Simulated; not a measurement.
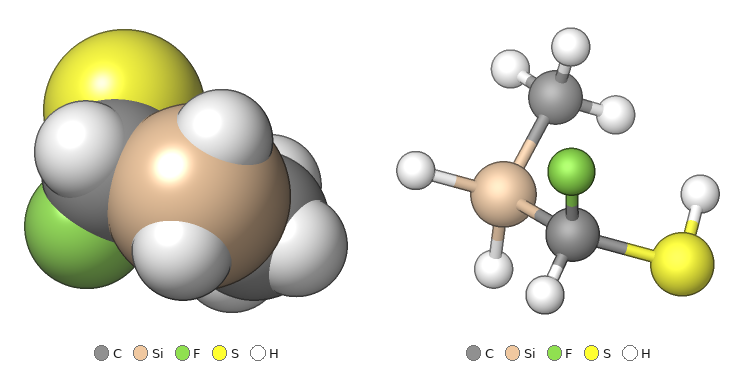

Two views of one molecule.

The geometry was computed by an optimisation with PBE0-D4/def2-TZVP. No frequency run is at hand to confirm it as a minimum.

Give the formula.

C2H7FSSi, 12 atoms: 2 carbon, 7 hydrogen, 1 fluorine, 1 sulfur and 1 silicon.

Describe its rings.

It has no ring.

More results for the same structure follow; atom numbers are the same in all pictures, views and colours differ.

**Shape**

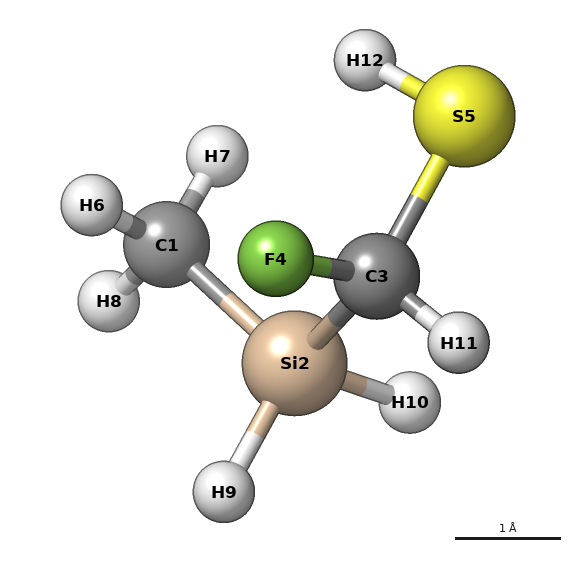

No frequency run is at hand to confirm it as a minimum.

What are the angles C1–Si2–C3, C1–Si2–H10, Si2–C1–H6, Si2–C1–H7, Si2–C1–H8, Si2–C3–S5, Si2–C3–H11, C3–Si2–H9, C3–Si2–H10, C3–S5–H12, F4–C3–S5, S5–C3–H11?

```json
{"angle": "C1–Si2–C3", "degrees": "110.8"}
{"angle": "C1–Si2–H10", "degrees": "111.9"}
{"angle": "Si2–C1–H6", "degrees": "110.5"}
{"angle": "Si2–C1–H7", "degrees": "112.1"}
{"angle": "Si2–C1–H8", "degrees": "109.9"}
{"angle": "Si2–C3–S5", "degrees": "113.8"}
{"angle": "Si2–C3–H11", "degrees": "110.4"}
{"angle": "C3–Si2–H9", "degrees": "107.2"}
{"angle": "C3–Si2–H10", "degrees": "107.2"}
{"angle": "C3–S5–H12", "degrees": "97.6"}
{"angle": "F4–C3–S5", "degrees": "111.8"}
{"angle": "S5–C3–H11", "degrees": "104.0"}
```

**Levels of theory compared**

No frequency run is at hand to confirm it as a minimum. Program: an electronic-structure code.

At this fixed geometry, give HOMO–LUMO gap (eV) at these levels: B3LYP-D4/def2-TZVPP; PBE-D4/def2-TZVPP; PBE0-D4/def2-TZVPP; r2SCAN-D4/def2-TZVPP; ωB97M-V/def2-TZVPP; ωB97X-V/def2-TZVPP.

| level | HOMO–LUMO gap (eV) |
| --- | --- |
| B3LYP-D4/def2-TZVPP | 7.18 |
| PBE-D4/def2-TZVPP | 5.49 |
| PBE0-D4/def2-TZVPP | 7.68 |
| r2SCAN-D4/def2-TZVPP | 6.08 |
| ωB97M-V/def2-TZVPP | 11.57 |
| ωB97X-V/def2-TZVPP | 12.09 |

**Dipole moment**

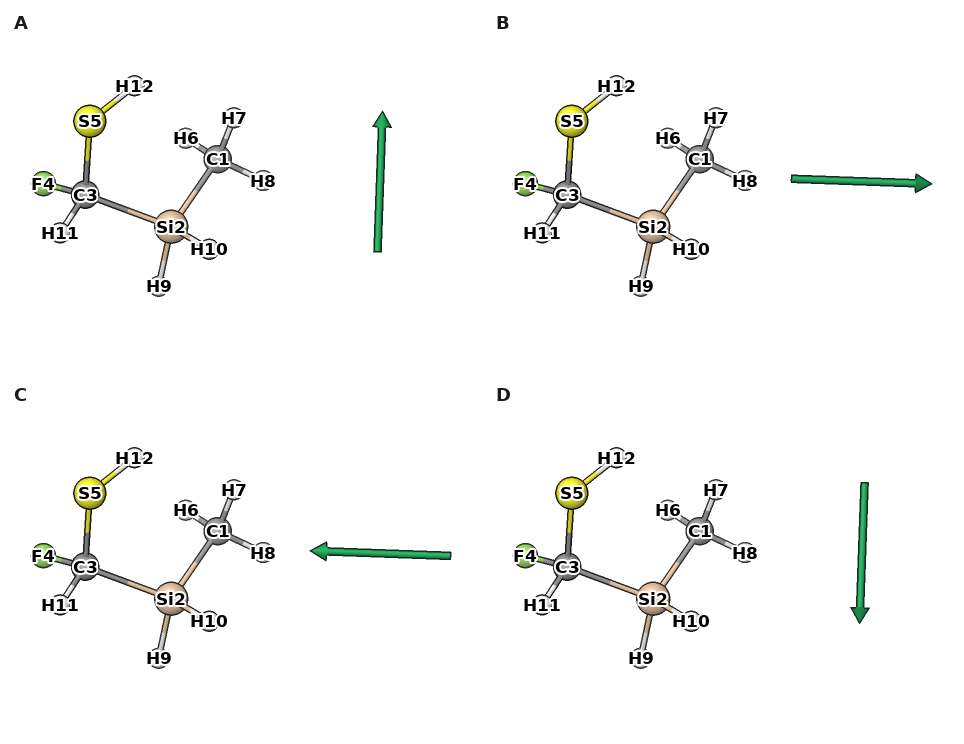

The same molecule four times, each with an arrow. No frequency run is at hand to confirm it as a minimum. Level of theory: RKS PBE-D4/def2-TZVPP.

Which arrow points along the dipole moment, from the negative to the positive end?

B. The dipole moment is 1.65 D; it points from the side of F4 to the side of H8 (the outermost atoms at the two ends).

**Charges**

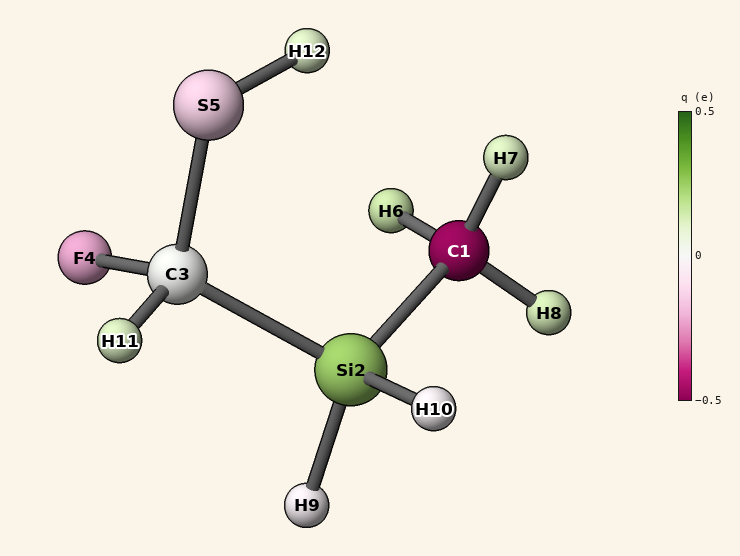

Atoms are coloured by their Mulliken charges. No frequency run is at hand to confirm it as a minimum. Method: RKS ωB97M-V/def2-TZVPP.

Which atom carries the highest charge (most positive or least negative)?

Si2 (0.24 e).

And the lowest?

C1 (−0.47 e).

List the Mulliken charges.

```csv
atom,value (e)
C1,−0.47
Si2,0.24
C3,0.01
F4,−0.22
S5,−0.13
H6,0.14
H7,0.12
H8,0.13
H9,−0.03
H10,−0.02
H11,0.12
H12,0.11
```

Mulliken values depend strongly on the basis set and can even reverse the polarity of a bond.

Wall time of the runs with 12 atoms in the input: PBE-D4/def2-TZVPP single point, 1.7 s; PBE0-D4/def2-TZVPP single point, 2.1 s; r2SCAN-D4/def2-TZVPP single point, 2.9 s; B3LYP-D4/def2-TZVPP single point, 3.4 s; wB97X-V/def2-TZVPP single point, 4.9 s; wB97M-V/def2-TZVPP single point, 7 s; PBE0-D4/def2-TZVP relaxation, 15 s. They ran on 4 threads of Intel Xeon Platinum 8559C. Launch command: `dft run in.yaml --threads 4 --pin off --events-out ev --progress --plain --max-ram 10444MiB`. Each time covers all that its run computed. The hosts were shared with other jobs. The program was a development build.
